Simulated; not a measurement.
# Si on Pb(110): the work function

The potential energy of an electron, averaged over planes parallel to the surface, for a clean slab of Pb(110) and one with Si on its upper face (PBE). Zero is each slab's Fermi level.

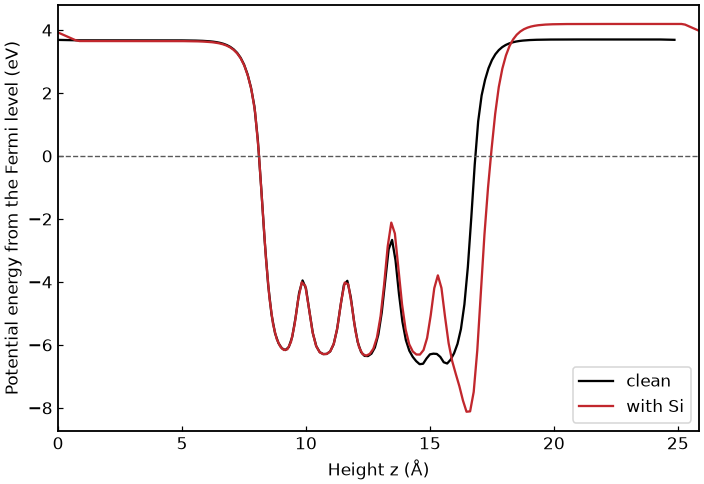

There is one Si atom to 34.7 Å² of surface. Si raises the work function of the covered face from 3.70 to 4.19 eV; the bare lower face of the same slab stays at 3.65 eV. A rise means that the layer carries a dipole with its negative end outwards, of 0.09 e Å for each adsorbate. The slopes at the cell's edges are the counter-step of the dipole correction.

Values given without a source come from calculations.

Wall times of the underlying runs (PBE, cutoff 420 eV), all on 4 threads of Arm Neoverse V1, shared host:

| run | formula | atoms | k-mesh | wall time |
| --- | --- | --- | --- | --- |
| relaxation of atoms | Pb | 5 | 6×9×1 | 27 s |
| relaxation of atoms and DOS | SiPb10 | 22 | 3×5×1 | 5 min |
